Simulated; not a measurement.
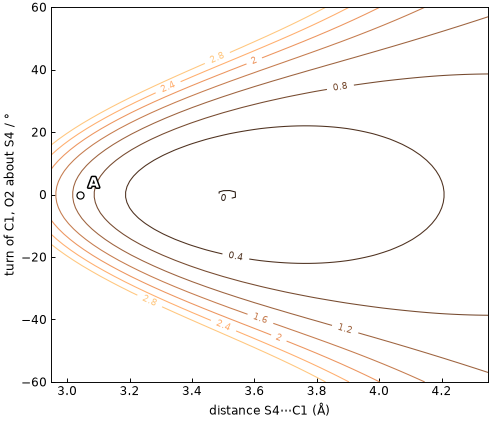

The pair CO···O₂S. The turn is about an axis along (−0.57, −0.81, −0.10) in the frame of the relaxed pair, normal to the line between the partners. The first coordinate is: distance S4···C1; the second: turn of C1, O2 about S4. The grid has 15 × 15 points. Points are written as (first, second). All energies are given in kcal/mol relative to the lowest grid point. These are results of an electronic-structure code, RHF/def2-SVPD, not measurements.

The picture shows contour lines labelled in kcal/mol (none above 2.8), the point A. Between grid points the surface is interpolated.

Is A at rest? If not, where is it pushed?

A, at (3.041 Å, 0.0°), is not a stationary point. The computed force is 6 kcal/mol for each Å towards larger values of distance S4···C1 and nearly zero along turn of C1, O2 about S4.

Timing: the run behind this (5 atoms in its input) needed 15 min on one thread of Arm Neoverse N1. The host was shared with other jobs. The program was a development build.
